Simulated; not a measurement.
## Na on Ir(111): change of the work function

Aim: the work function of Ir(111) at several coverages of Na (fcc site), and the dipole that each adsorbate carries.

Method: plane-wave DFT, PBE, built-in PAW.

### 1. Set-up

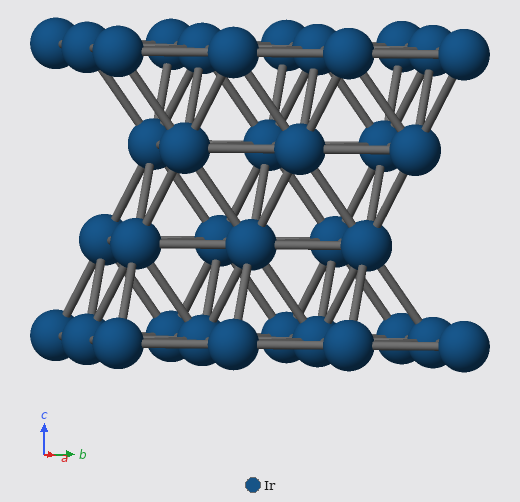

Start, viewed from the side, with the c axis up; iridium blue. 2×3×1 cells are drawn. Some periodic images of atoms are drawn too.

The cell holds 4 atoms: 4 Ir. Its edges and angles: a = 2.715 Å, b = 2.715 Å, c = 24.651 Å, α = 90.0°, β = 90.0°, γ = 60.0°. Vacuum lies along c.

### 2. The clean slab

The bare slab comes first, as the zero from which every change is counted. The two lowest layers are held at bulk places and the upper ones relax. The dipole correction removes the false field that a one-sided slab makes across the periodic vacuum, so each face gets a flat vacuum level of its own.

input.yaml

```yaml
crystal:
  lattice:
    - [2.7152900398, 0.0, 0.0]
    - [1.3576450199, 2.3515101531, 0.0]
    - [0.0, 0.0, 24.6510751011]
  atoms:
    - { symbol: Ir, position: [0.0, 0.0, 0.3650956383] }
    - { symbol: Ir, position: [0.3333333333, 0.3333333333, 0.4550318794] }
    - { symbol: Ir, position: [0.6666666667, 0.6666666667, 0.5449681206] }
    - { symbol: Ir, position: [0.0, 0.0, 0.6349043617] }
kpoints:
  mp_grid: { grid: [12, 12, 1] }
hamiltonian:
  xc: pbe
scf:
  occupations: { method: fermi_dirac, width: 0.1 }
  convergence: { dr2_threshold: 1.0e-08 }
efield:
  axis: 3
  dipole_correction: true
  ramp_position: 0.97
  ramp_width: 0.06
relax:
  f_tol: 0.02
  max_steps: 60
  constraints: [{ sites: [0, 1] }]
output:
  write_potential: true
  write_density: true
  volumetric_format: npy
```

The run is started by

```sh
$ dft run input.yaml --threads 4 --pin off --max-ram 16384MiB --backend cpu --events-out ev --progress --plain --runs-dir out
```

Numbers of over 12 decimals in the logs are rounded to 6 here.

The log of the run:

```text
Engine: dft, aarch64-unknown-linux-gnu
Pseudopotentials: kind: paw
Pseudopotential: Ir, paw, valence charge 17, recommended cutoff 420 eV (normal), Ir.paw
Functional definition: PBE
  parameter kappa = 0.804
  parameter beta = 0.066725
  exchange = pbe_x(kappa = kappa, mu = beta*pi^2/3)
  correlation = pbe_c(beta = beta)
Crystal: 4 atoms, lattice volume = 157.398 Å³
Basis set: ecut = 420 eV, 3101 PW (Γ), exchange–correlation on 40×40×360 points (8 copies of the dense FFT grid, shifted against one another)
Bands: 41, of which v1, the nominal top of the filled ones, is band 34 counted from 1 (33 counted from 0)
Symmetry: 6 space group operations
k-points: 19 of 144 (time reversal used)
Non-local potential: Ir, projectors of the file, l = 0: 3, l = 1: 2, l = 2: 2, l = 3: 1
PAW form: soft (Blöchl's): semilocal exchange-correlation on the pseudo side does not see the compensation charge
PAW one-centre angular grid: Ir, 590 points (default); XC on 64 Gauss nodes
Initial density: superposition of atomic densities (neutral atoms: chi_scale 0, normalization atom), corrected by the library's trained network
Initial wavefunctions: pseudopotential atomic-orbital guess
Functional: x = pbe(κ = 0.804, μ = 0.219515), c = pbe(β = 0.066725)
SCF iter   1: F=—  HF=-47739.534662 eV  |F-HF|=—  |Δ(HF+E_count)|=         —  Δρ=6.19e-3  dr2=3.30e-1  ethr=1.77e-3  p=0.000 e·Å  D=9.34e-15 V/Å  ΔV_dip=-0.00 eV  dr2_dipole=3.62e-7  V_vac-E_F(+/−)=5.19/5.19 eV  ⟨swp⟩=7.8  Hψ=3557  notcnv=0  defer=2
efield: sawtooth ramp at fractional position 0.9700 (set: `efield.ramp_position`, or a place that a band, a saddle search or an elastic batch's reference lends), width 0.0600; the density the first Hamiltonian is built on has a dipole p = 0.000 e·Å; the dipole correction subtracts the counter field D = 9.34e-15 V/Å, which shifts the + side's vacuum level by -0.00 eV against the − side's; the planar-averaged density in the ramp window peaks in size at 1.1e-5 e/Å³
preconditioner: auto → LDOS  [metal: Δε(μ)=0.097 eV  Ē_g=6.266 eV  σ=0.100 eV  W_gap=0.23  n_scr=18 (ndim 8)  ℏωp=17.8 eV  f_vac=0.579  D(μ)=3.93/eV (n_scr^D=16)  β→1.0]
SCF iter   2: F=—  HF=-47739.532903 eV  |F-HF|=—  |Δ(HF+E_count)|=   1.76e-3  Δρ=2.42e-3  dr2=2.91e-2  ethr=4.85e-4  p=-0.000 e·Å  D=-4.09e-5 V/Å  ΔV_dip=0.00 eV  dr2_dipole=6.08e-7  V_vac-E_F(+/−)=5.47/5.47 eV  ⟨swp⟩=1.8  Hψ=981  notcnv=0  defer=3
SCF iter   3: F=—  HF=-47739.530415 eV  |F-HF|=—  |Δ(HF+E_count)|=   2.49e-3  Δρ=5.42e-4  dr2=4.60e-4  ethr=4.28e-5  p=-0.000 e·Å  D=-3.23e-6 V/Å  ΔV_dip=0.00 eV  dr2_dipole=1.63e-8  V_vac-E_F(+/−)=5.48/5.48 eV  ⟨swp⟩=1.8  Hψ=1050  notcnv=0  defer=3
SCF iter   4: F=—  HF=-47739.530408 eV  |F-HF|=—  |Δ(HF+E_count)|=   6.62e-6  Δρ=1.07e-4  dr2=1.71e-5  ethr=6.77e-7  p=-0.000 e·Å  D=-2.54e-6 V/Å  ΔV_dip=0.00 eV  dr2_dipole=5.97e-10  V_vac-E_F(+/−)=5.49/5.48 eV  ⟨swp⟩=2.5  Hψ=1492  notcnv=0  defer=3
SCF iter   5: F=—  HF=-47739.530409 eV  |F-HF|=—  |Δ(HF+E_count)|=   4.11e-8  Δρ=3.97e-5  dr2=2.38e-6  ethr=2.51e-8  p=-0.000 e·Å  D=-6.64e-7 V/Å  ΔV_dip=0.00 eV  dr2_dipole=1.81e-10  V_vac-E_F(+/−)=5.49/5.49 eV  ⟨swp⟩=3.4  Hψ=1824  notcnv=0  defer=3
SCF iter   6: F=—  HF=-47739.530404 eV  |F-HF|=—  |Δ(HF+E_count)|=   4.32e-6  Δρ=1.67e-5  dr2=6.18e-7  ethr=3.51e-9  p=-0.000 e·Å  D=-9.94e-7 V/Å  ΔV_dip=0.00 eV  dr2_dipole=8.41e-11  V_vac-E_F(+/−)=5.49/5.49 eV  ⟨swp⟩=2.4  Hψ=1311  notcnv=0  defer=3
SCF iter   7: F=—  HF=-47739.530405 eV  |F-HF|=—  |Δ(HF+E_count)|=   3.13e-7  Δρ=3.98e-6  dr2=5.26e-8  ethr=9.08e-10  p=-0.000 e·Å  D=-2.22e-7 V/Å  ΔV_dip=0.00 eV  dr2_dipole=2.79e-12  V_vac-E_F(+/−)=5.49/5.49 eV  ⟨swp⟩=2.8  Hψ=1526  notcnv=0  defer=3
SCF iter   8: F=-47739.530405 eV  HF=-47739.530405 eV  |F-HF|=7.63e-9  |Δ(HF+E_count)|=   1.76e-8  Δρ=1.09e-6  dr2=3.19e-9  ethr=1.47e-11  p=-0.000 e·Å  D=-3.88e-8 V/Å  ΔV_dip=0.00 eV  dr2_dipole=1.15e-14  V_vac-E_F(+/−)=5.49/5.49 eV  ⟨swp⟩=11.1  Hψ=6015  notcnv=0
SCF 1 converged in 8 iterations: F = -47739.530405 eV  dr2 = 3.19e-9
  greatest PAW one-centre occupation: 1.000 electrons in one spin orbital (limit 2), on the Ir atom at site 1 (counted from 0), in its partial waves of l = 0
relax step   1: F+E_penalty+E_count = -47739.53040454 eV  Δ(F+E_penalty+E_count) = +0.000e0 eV  max|allowed force component| = 1.352e-1 eV/Å  Δτ_max = 0.0000 Å  (8 SCF iters, accepted)
Initial density: handed on by an earlier stage of this run
Initial wavefunctions: those handed on with the density
iter 1 solved again at ethr=1.27e-4 eV; its pass at ethr=3.10e-3 eV (dr2=8.61e-2 eV) is discarded
SCF iter   1: F=—  HF=-47739.531032 eV  |F-HF|=—  |Δ(HF+E_count)|=         —  Δρ=2.46e-3  dr2=7.87e-2  ethr=1.27e-4  p=-0.000 e·Å  D=-3.38e-7 V/Å  ΔV_dip=0.00 eV  dr2_dipole=3.17e-2  V_vac-E_F(+/−)=5.48/5.48 eV  ⟨swp⟩=1.9  Hψ=2300  notcnv=0  defer=5
efield: sawtooth ramp at fractional position 0.9700 (set: `efield.ramp_position`, or a place that a band, a saddle search or an elastic batch's reference lends), width 0.0600; the density the first Hamiltonian is built on has a dipole p = -0.000 e·Å; the dipole correction subtracts the counter field D = -3.38e-7 V/Å, which shifts the + side's vacuum level by +0.00 eV against the − side's; the planar-averaged density in the ramp window peaks in size at 2.8e-6 e/Å³
preconditioner: auto → LDOS  [metal: Δε(μ)=0.080 eV  Ē_g=6.312 eV  σ=0.100 eV  W_gap=0.19  n_scr=18 (ndim 8)  ℏωp=17.8 eV  f_vac=0.582  D(μ)=3.84/eV (n_scr^D=16)  β→1.0]
SCF iter   2: F=—  HF=-47739.530295 eV  |F-HF|=—  |Δ(HF+E_count)|=   7.36e-4  Δρ=1.06e-3  dr2=4.86e-3  ethr=1.16e-4  p=0.002 e·Å  D=2.34e-3 V/Å  ΔV_dip=-0.06 eV  dr2_dipole=1.15e-3  V_vac-E_F(+/−)=5.44/5.50 eV  ⟨swp⟩=2.0  Hψ=965  notcnv=0  defer=5
SCF iter   3: F=—  HF=-47739.529492 eV  |F-HF|=—  |Δ(HF+E_count)|=   8.04e-4  Δρ=4.91e-4  dr2=1.58e-3  ethr=7.15e-6  p=0.000 e·Å  D=5.10e-4 V/Å  ΔV_dip=-0.01 eV  dr2_dipole=1.15e-5  V_vac-E_F(+/−)=5.48/5.49 eV  ⟨swp⟩=3.0  Hψ=1497  notcnv=0  defer=5
SCF iter   4: F=—  HF=-47739.529184 eV  |F-HF|=—  |Δ(HF+E_count)|=   3.08e-4  Δρ=7.79e-5  dr2=1.08e-5  ethr=2.32e-6  p=0.001 e·Å  D=9.35e-4 V/Å  ΔV_dip=-0.02 eV  dr2_dipole=1.05e-6  V_vac-E_F(+/−)=5.47/5.49 eV  ⟨swp⟩=2.2  Hψ=1153  notcnv=0  defer=5
SCF iter   5: F=—  HF=-47739.529177 eV  |F-HF|=—  |Δ(HF+E_count)|=   7.14e-6  Δρ=3.71e-5  dr2=3.99e-6  ethr=1.59e-8  p=0.001 e·Å  D=8.37e-4 V/Å  ΔV_dip=-0.02 eV  dr2_dipole=1.40e-8  V_vac-E_F(+/−)=5.47/5.50 eV  ⟨swp⟩=2.9  Hψ=1583  notcnv=0  defer=5
SCF iter   6: F=—  HF=-47739.529168 eV  |F-HF|=—  |Δ(HF+E_count)|=   8.34e-6  Δρ=9.86e-6  dr2=2.12e-7  ethr=5.87e-9  p=0.001 e·Å  D=7.52e-4 V/Å  ΔV_dip=-0.02 eV  dr2_dipole=6.16e-9  V_vac-E_F(+/−)=5.48/5.49 eV  ⟨swp⟩=2.2  Hψ=1200  notcnv=0  defer=5
SCF iter   7: F=—  HF=-47739.529168 eV  |F-HF|=—  |Δ(HF+E_count)|=   2.30e-7  Δρ=4.00e-6  dr2=3.19e-8  ethr=3.11e-10  p=0.001 e·Å  D=7.21e-4 V/Å  ΔV_dip=-0.02 eV  dr2_dipole=6.66e-9  V_vac-E_F(+/−)=5.48/5.49 eV  ⟨swp⟩=3.1  Hψ=1431  notcnv=0  defer=5
SCF iter   8: F=-47739.529169 eV  HF=-47739.529169 eV  |F-HF|=8.45e-9  |Δ(HF+E_count)|=   8.39e-8  Δρ=1.08e-6  dr2=2.71e-9  ethr=1.47e-11  p=0.001 e·Å  D=7.05e-4 V/Å  ΔV_dip=-0.02 eV  dr2_dipole=3.01e-10  V_vac-E_F(+/−)=5.48/5.49 eV  ⟨swp⟩=11.2  Hψ=5954  notcnv=0
SCF 2 converged in 8 iterations: F = -47739.529169 eV  dr2 = 2.71e-9
  greatest PAW one-centre occupation: 1.000 electrons in one spin orbital (limit 2), on the Ir atom at site 2 (counted from 0), in its partial waves of l = 0
relax step   2: F+E_penalty+E_count = -47739.52916854 eV  Δ(F+E_penalty+E_count) = +1.236e-3 eV  max|allowed force component| = 2.063e-1 eV/Å  Δτ_max = 0.0402 Å  (8 SCF iters, rejected (line search))
SCF iter   1: F=—  HF=-47739.532187 eV  |F-HF|=—  |Δ(HF+E_count)|=         —  Δρ=1.53e-3  dr2=2.86e-2  ethr=4.36e-4  p=0.001 e·Å  D=7.05e-4 V/Å  ΔV_dip=-0.02 eV  dr2_dipole=1.13e-2  V_vac-E_F(+/−)=5.48/5.50 eV  ⟨swp⟩=2.7  Hψ=1390  notcnv=0  defer=5
efield: sawtooth ramp at fractional position 0.9700 (set: `efield.ramp_position`, or a place that a band, a saddle search or an elastic batch's reference lends), width 0.0600; the density the first Hamiltonian is built on has a dipole p = 0.001 e·Å; the dipole correction subtracts the counter field D = 7.05e-4 V/Å, which shifts the + side's vacuum level by -0.02 eV against the − side's; the planar-averaged density in the ramp window peaks in size at 2.3e-6 e/Å³
preconditioner: auto → LDOS  [metal: Δε(μ)=0.082 eV  Ē_g=6.284 eV  σ=0.100 eV  W_gap=0.20  n_scr=18 (ndim 8)  ℏωp=17.8 eV  f_vac=0.581  D(μ)=3.88/eV (n_scr^D=16)  β→1.0]
SCF iter   2: F=—  HF=-47739.531721 eV  |F-HF|=—  |Δ(HF+E_count)|=   4.67e-4  Δρ=6.52e-4  dr2=1.43e-3  ethr=4.20e-5  p=-0.000 e·Å  D=-4.32e-4 V/Å  ΔV_dip=0.01 eV  dr2_dipole=2.25e-4  V_vac-E_F(+/−)=5.50/5.49 eV  ⟨swp⟩=2.1  Hψ=1154  notcnv=0  defer=5
SCF iter   3: F=—  HF=-47739.531476 eV  |F-HF|=—  |Δ(HF+E_count)|=   2.44e-4  Δρ=3.15e-4  dr2=6.21e-4  ethr=2.10e-6  p=0.000 e·Å  D=4.60e-4 V/Å  ΔV_dip=-0.01 eV  dr2_dipole=3.40e-6  V_vac-E_F(+/−)=5.48/5.49 eV  ⟨swp⟩=2.9  Hψ=1511  notcnv=0  defer=5
SCF iter   4: F=—  HF=-47739.531352 eV  |F-HF|=—  |Δ(HF+E_count)|=   1.24e-4  Δρ=4.39e-5  dr2=3.31e-6  ethr=9.13e-7  p=0.000 e·Å  D=1.92e-4 V/Å  ΔV_dip=-0.00 eV  dr2_dipole=7.79e-8  V_vac-E_F(+/−)=5.49/5.49 eV  ⟨swp⟩=2.1  Hψ=1153  notcnv=0  defer=5
SCF iter   5: F=—  HF=-47739.531341 eV  |F-HF|=—  |Δ(HF+E_count)|=   1.07e-5  Δρ=2.02e-5  dr2=1.03e-6  ethr=4.87e-9  p=0.000 e·Å  D=2.40e-4 V/Å  ΔV_dip=-0.01 eV  dr2_dipole=6.27e-9  V_vac-E_F(+/−)=5.49/5.49 eV  ⟨swp⟩=3.1  Hψ=1636  notcnv=0  defer=5
SCF iter   6: F=—  HF=-47739.531341 eV  |F-HF|=—  |Δ(HF+E_count)|=   3.79e-7  Δρ=8.03e-6  dr2=1.31e-7  ethr=1.52e-9  p=0.000 e·Å  D=2.78e-4 V/Å  ΔV_dip=-0.01 eV  dr2_dipole=2.79e-9  V_vac-E_F(+/−)=5.49/5.49 eV  ⟨swp⟩=2.2  Hψ=1171  notcnv=0  defer=5
SCF iter   7: F=—  HF=-47739.531342 eV  |F-HF|=—  |Δ(HF+E_count)|=   1.54e-7  Δρ=2.33e-6  dr2=1.11e-8  ethr=1.93e-10  p=0.000 e·Å  D=2.91e-4 V/Å  ΔV_dip=-0.01 eV  dr2_dipole=3.45e-9  V_vac-E_F(+/−)=5.49/5.49 eV  ⟨swp⟩=2.3  Hψ=1199  notcnv=0  defer=5
SCF iter   8: F=-47739.531342 eV  HF=-47739.531342 eV  |F-HF|=4.76e-9  |Δ(HF+E_count)|=   3.00e-8  Δρ=5.88e-7  dr2=7.07e-10  ethr=1.47e-11  p=0.000 e·Å  D=2.99e-4 V/Å  ΔV_dip=-0.01 eV  dr2_dipole=3.66e-11  V_vac-E_F(+/−)=5.49/5.49 eV  ⟨swp⟩=10.5  Hψ=5643  notcnv=0
SCF 3 converged in 8 iterations: F = -47739.531342 eV  dr2 = 7.07e-10
relax step   3: F+E_penalty+E_count = -47739.53134163 eV  Δ(F+E_penalty+E_count) = -9.371e-4 eV  max|allowed force component| = 2.789e-3 eV/Å  Δτ_max = 0.0158 Å  (8 SCF iters, accepted)
NSCF: frozen V_eff on 19 k-points
the band table was solved once a step of the walk had ended and its energy, with any forces and stress, was formed, with the checks that follow a solve (3881 applications of the Hamiltonian). They found nothing against the state; the energy, forces and stress were not computed again (output.eigenvalues in the input reference)
WARN: The output density's exchange-correlation potential varies sharply where the density is thin. Do not read a vacuum level from v_tot or v_xc, or from such a field of the output density. On a cell that repeats whose density bears no net charge and no dipole along the vacuum's axis use v_es (v_loc + v_h of the components); under efield.dipole_correction with no amplitude use v_es + v_field, which holds any externa [...]
SCF converged after 8 iterations
Free energy (F): -47739.531342 eV
Harris-Foulkes:  -47739.531342 eV  (|F-HF|=4.76e-9)
Internal energy: -47739.398849 eV  (E = F + TS)
E sigma→0 (E₀):  -47739.465095 eV
Entropy (-TS):   -0.132493 eV (-33.123 meV/atom)
Fermi energy:    5.735751 eV
Dipole field:    D = 0.000308 V/Å  (p = 0.000268 e·Å, saw-weighted, corrected)
Work function:   Φ+ = 5.4864 eV   Φ− = 5.4940 eV
Levels:          The Fermi level and band energies are counted from a zero that moves with the ramp; work functions are not
--- Per-component energies (eV) ---
  E_band       = -1671.576538
  E_kinetic    = 2486.113090
  E_local      = -117421.112916  (includes V_loc(G=0)·N_el)
  E_nonlocal   = 291.629511
  E_hartree    = 57547.560114
  E_xc         = -1068.589999
  E_vxc        = -1195.849487  (∫ρ·V_xc dr)
  E_paw        = -36893.549534  (= ΣΔE_a)
  E_vpaw       = -927.471881  (= ΣTr[D̂ρ^β])
  E_aug_tail   = 0.000219  (compensation charges beyond the density's cutoff)
  E_efield     = 0.000000  (sawtooth field / dipole correction)
  E_vefield    = 0.000096  (∫n·V_field dr)
  E_ewald      = 47318.550667
  E_smearing   = -0.132493  (= −TS)
  E_closure    = -0.000000  (closes the sum)
  Σ components = -47739.531342   (vs F -47739.531342, Δ=0.00e0)
--- Forces (eV/Å), atoms counted from 1 ---
  atom   1  Ir     0.00000000    -0.00000000     0.12831674
  atom   2  Ir    -0.00000000    -0.00000000    -0.13090793
  atom   3  Ir     0.00000000     0.00000000    -0.00020093
  atom   4  Ir    -0.00000000     0.00000000     0.00278891
  max |Σ_I F_I| component: 3.21e-6 eV/Å
--- Band table (eV; the first three rows and the last of 19) ---
  k-point 0: bands = [... 30 lower, 2.8245, 4.5654, 4.5654, 4.9154, 4.9154, 5.0203, 5.8533, 5.8533, ... 3 higher]
  k-point 1: bands = [... 30 lower, 3.0292, 4.3234, 4.3914, 4.3950, 4.8764, 4.9658, 5.3069, 5.8533, ... 3 higher]
  k-point 2: bands = [... 30 lower, 3.6025, 3.6292, 3.8672, 4.2957, 4.5009, 4.9807, 5.8191, 5.8473, ... 3 higher]
  k-point 18: bands = [... 30 lower, 4.4076, 4.4245, 5.5716, 6.0441, 6.1830, 6.1849, 11.3203, 11.4245, ... 3 higher]
--- Relaxed structure (3 steps of the walk, 2 accepted, 0 SCFs on fresh bases) ---
  F+E_penalty+E_count = -47739.53134163 eV   max|allowed force component| = 2.789e-3 eV/Å
  atoms:
    - { symbol: Ir, position: [0.0, 0.0, 0.365096] }
    - { symbol: Ir, position: [0.333333, 0.333333, 0.4550318794] }
    - { symbol: Ir, position: [0.666667, 0.666667, 0.544863] }
    - { symbol: Ir, position: [-7.456012734791833e-19, 0, 0.634264] }
```

Wall time 9.2 s (4 threads of Arm Neoverse V1, shared host); peak memory 0.47 GiB.

Step by step:

```csv
step,energy less that of the first step (eV),largest force component (eV/Å)
1,0.0000,0.1352
2,0.0012,0.2063
3,-0.0009,0.0028
```

Relaxation step 2 was tried and not accepted.

Forces are held to the 6 operations that the run works with; a distortion that breaks them can't arise in this run.

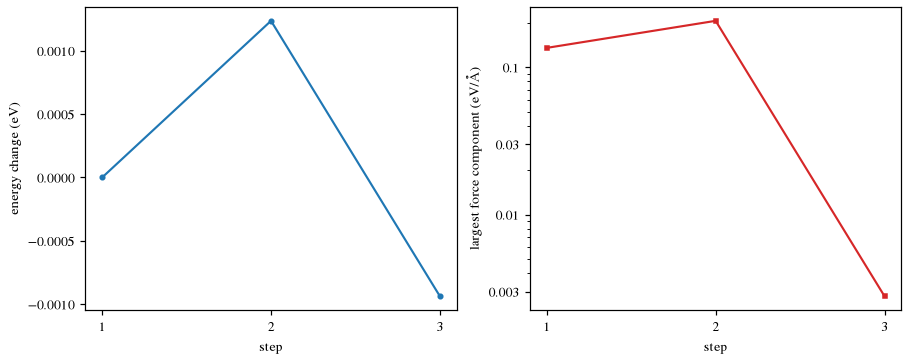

Energy and largest force along the relaxation.

The atoms that moved most (Å):

```csv
atom,dx,dy,dz,length
Ir4,0.000,0.000,-0.016,0.016
```

Numbers from this step:

| Quantity | Value |
| --- | --- |
| energy at zero smearing | -47739.4651 eV |
| work function, upper face | 5.486 eV |
| dipole along the normal | 2.68e-4 e·Å |

Running mean over 2.217 Å of the planar mean; the ramp of the sawtooth is left out. Table of electron's electrostatic potential energy less the Fermi level by z:

```csv
z (Å),electron's electrostatic potential energy less the Fermi level (eV)
4,5.49
6,5.42
8,-5.49
10,-13.3
12,-13.6
14,-13.6
16,-11.7
18,5.04
20,5.48
```

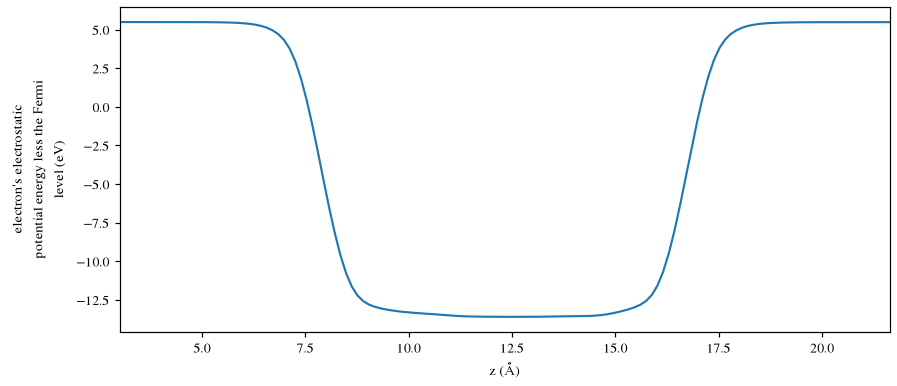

Electron's electrostatic potential energy less the Fermi level, plotted against z.

The relaxation took 3 steps and lowered the energy by 9.4e-4 eV; the largest force on the free atoms ends at 0.0028 eV/Å.

The work function of the upper face is 5.49 eV.

(Part 1 of 4 ends here.)

[Logs are printed without paths, hosts, clocks, repeated set-up lines and the standing remarks that a program may print on its own settings, such as how far it seeks lower states.]

[Hosts, paths, dates, database ids (printed as entryN), source tags and the programs' standing remarks are cut or masked in the printed files.]

[Maps of the electrostatic potential energy from the program leave out the sawtooth potential of an applied field or a dipole correction, so their vacuum need not be flat; planar profiles and work functions include it.]
